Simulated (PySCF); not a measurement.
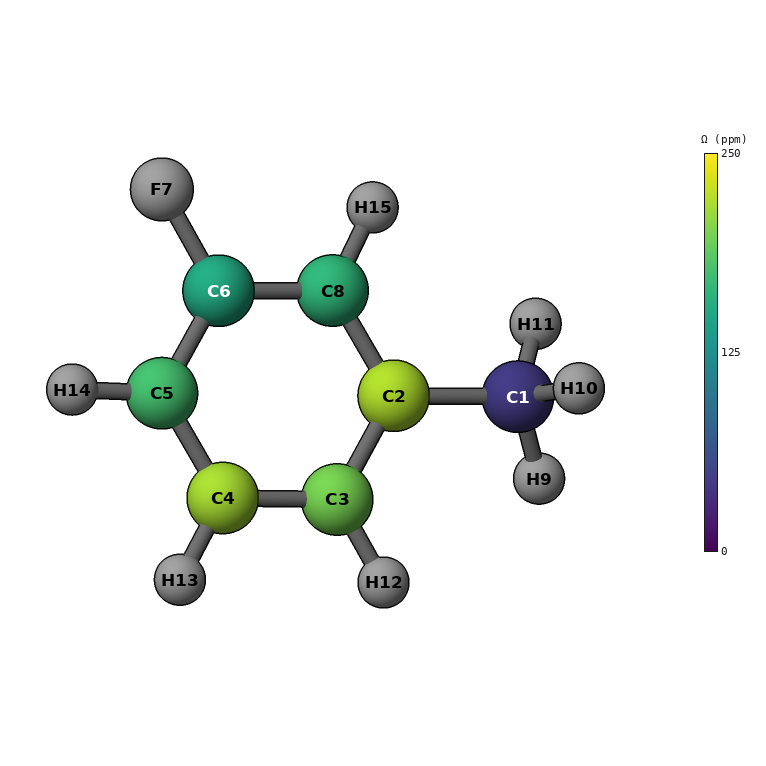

The C atoms are coloured by the span of their shielding tensor. The geometry was computed by an optimisation with PBE0-D3(BJ)/def2-SVP. No frequency run is at hand to confirm it as a minimum. Method: GIAO PBE0/def2-SVP NMR shielding, non-relativistic, gas phase (PySCF 2.14.0). Principal shieldings σ11 ≤ σ22 ≤ σ33, span Ω = σ33 − σ11, skew κ = 3(σiso − σ22)/Ω.

Give the shielding tensors of the C atoms.

```csv
atom,σ11,σ22,σ33,σiso,Ω,κ
C1,151.7,168.0,194.9,171.6,43.2,0.25
C2,−37.3,20.6,182.7,55.3,220.0,0.47
C3,−23.2,62.9,175.6,71.8,198.8,0.13
C4,−33.5,47.0,184.0,65.8,217.5,0.26
C5,4.3,63.7,180.4,82.8,176.0,0.33
C6,−51.6,45.3,101.3,31.6,152.9,−0.27
C8,2.4,67.5,167.0,79.0,164.6,0.21
```

Shieldings and span in ppm.

Run time: the PBE0/def2-SVP NMR shielding run behind this (15 atoms in its input) took 16 s of wall time on one thread (processor not recorded).
